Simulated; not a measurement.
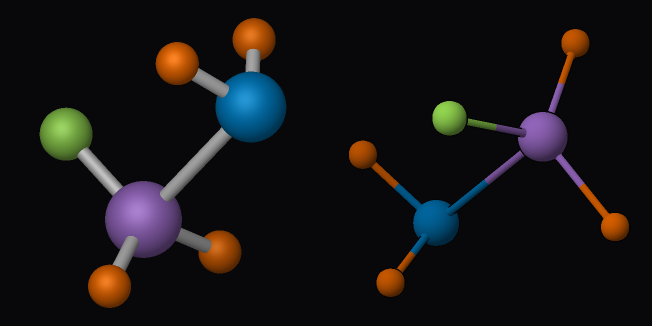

The same structure drawn twice, from different directions. Colours: aluminium purple, sulfur blue, hydrogen orange, fluorine green.

Computed geometry: PBE0-D4/def2-TZVP optimisation.

Describe the molecule.

It has 7 atoms: 1 aluminium, 1 fluorine, 4 hydrogen and 1 sulfur (AlFH₄S). The point group is Cs. Coordination, clear cases only: 1 S trigonal pyramidal.

More results for the same structure follow; atom numbers are the same in all pictures, views and colours differ.

**Vibrations**

Harmonic vibrations computed with RKS PBE0-D4/def2-TZVP at a stationary point of the same level.

How many vibrational modes are there, and where do they lie?

15 modes: 103, 129, 232, 288, 437, 541, 583, 675, 742, 805, 1198, 1918, 1920, 2706, 2718 cm⁻¹.

**Electronic properties**

Method: RKS PBE0-D4/def2-TZVPP.

What does the calculation give?

- HOMO energy (Kohn–Sham orbital): −7.99 eV
- LUMO energy (Kohn–Sham orbital): −0.71 eV
- HOMO–LUMO gap: 7.28 eV
- dispersion correction: −9.3 kJ/mol

**Charges**

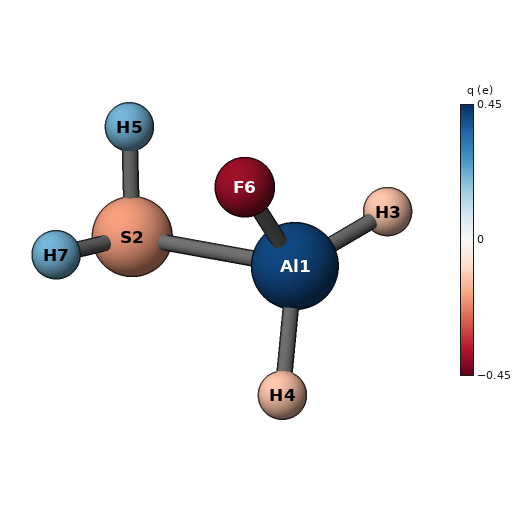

Atoms are coloured by their Mulliken charges. Properties computed with RKS PBE0-D4/def2-TZVP.

Which atom carries the highest charge (most positive or least negative)?

Al1 (0.41 e).

And the lowest?

F6 (−0.39 e).

Give the Mulliken charges atom by atom.

| atom | value (e) |
| --- | --- |
| Al1 | 0.41 |
| S2 | −0.19 |
| H3 | −0.13 |
| H4 | −0.13 |
| H5 | 0.22 |
| F6 | −0.39 |
| H7 | 0.22 |

Mulliken values depend strongly on the basis set and can even reverse the polarity of a bond.

Wall times with 7 atoms in the input: PBE0-D4/def2-TZVPP, 2.3 s; PBE0-D4/def2-TZVP, 48 s; PBE0-D4/def2-TZVP vibrational analysis, 56 s. They ran on 2 threads of Arm Neoverse V1. Launch command: `dft run in.yaml --threads 2 --pin off --events-out ev --progress --plain --max-ram 4352MiB`. This isn't a like-for-like benchmark. The hosts were shared, and the program was a development build.
